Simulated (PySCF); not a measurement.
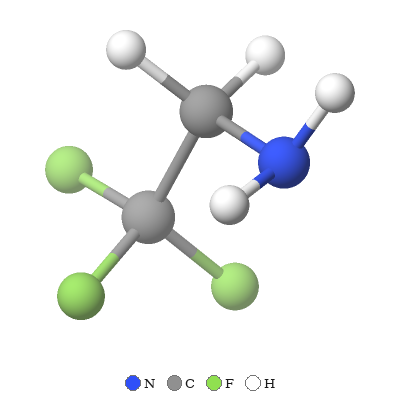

The molecule: C₂H₄F₃N (2,2,2-trifluoroethylamine), SMILES NCC(F)(F)F.

Simulated rotational absorption lines between 6 and 18 GHz at 3 K: rigid rotor with the equilibrium constants and dipole of one optimised conformer (PBE0-D3(BJ)/def2-SVP, PySCF 2.14.0), commonest isotopes; no centrifugal distortion, hyperfine structure, internal rotation or nuclear-spin weights; lines within 1 MHz of each other are summed.

### What are the rotational constants, and what kind of rotor is it?

Rotational constants A, B, C = 5.326, 2.830, 2.795 GHz; Ray's κ = −0.97, a near-prolate asymmetric top.

### Which dipole components drive the lines?

|μa|, |μb|, |μc| = 2.33, 1.53, 1.15 D; a-type lines carry 63 % of the intensity in this range.

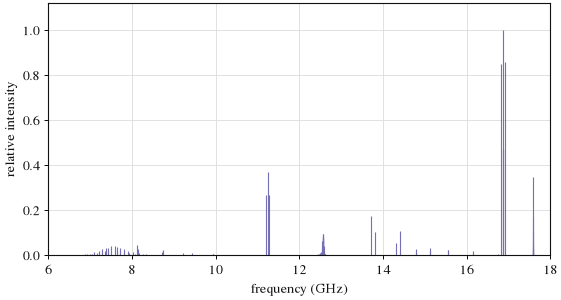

Known limits of this run: coarse grid, loose stop and no frequency check, small forces are noise and the end may be a saddle.

The PBE0-D3(BJ)/def2-SVP geometry optimisation behind this (10 atoms in its input) took 13 s on one thread (processor not recorded).
